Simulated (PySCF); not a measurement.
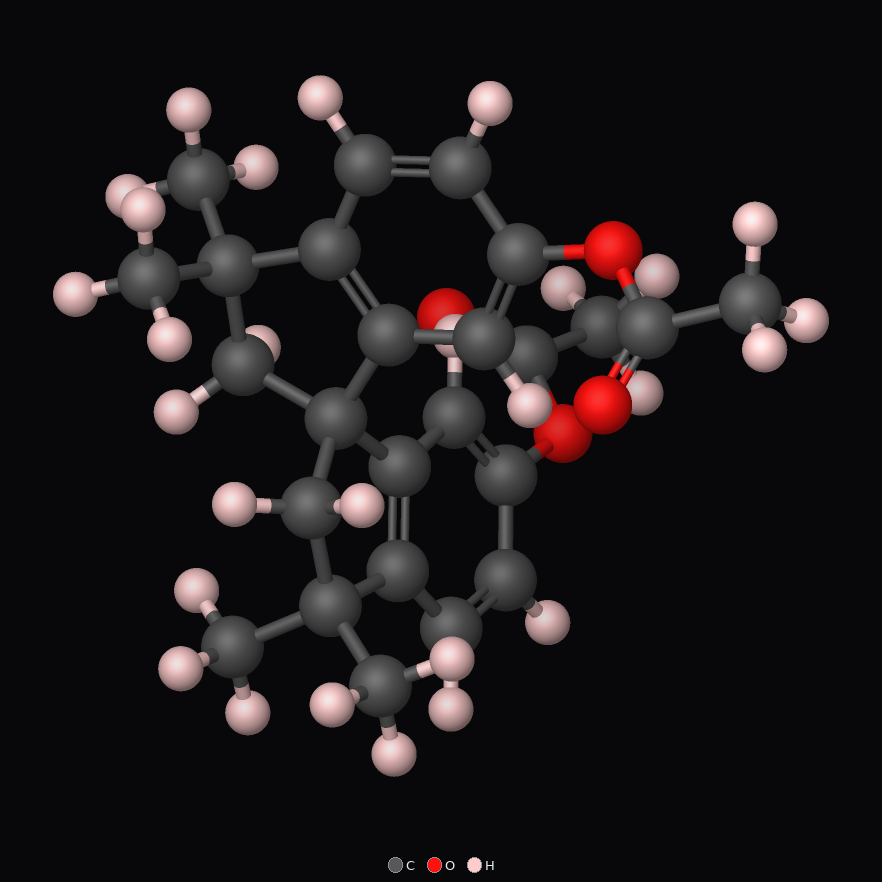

The geometry was computed by an optimisation with GFN2-xTB. No frequency run is at hand to confirm it as a minimum. Level of theory: PBE0/6-31G*, gas phase (PySCF 2.14.0). Excitations: vertical, linear response.

Estimate the lowest vertical singlet excitation.

5.22 eV.

Estimate the mean static polarisability.

258.6 bohr³.

What is the brightest of the 6 lowest singlets?

5.65 eV.

What is the HOMO energy (Kohn–Sham orbital)?

−6.39 eV.

Cost: the TDDFT PBE0/6-31G* run behind this (57 atoms in its input) took 2.3 min of wall time on 2 threads of Arm Neoverse V1, with a peak memory of 1.5 GiB. The host was shared, so the time is rough.
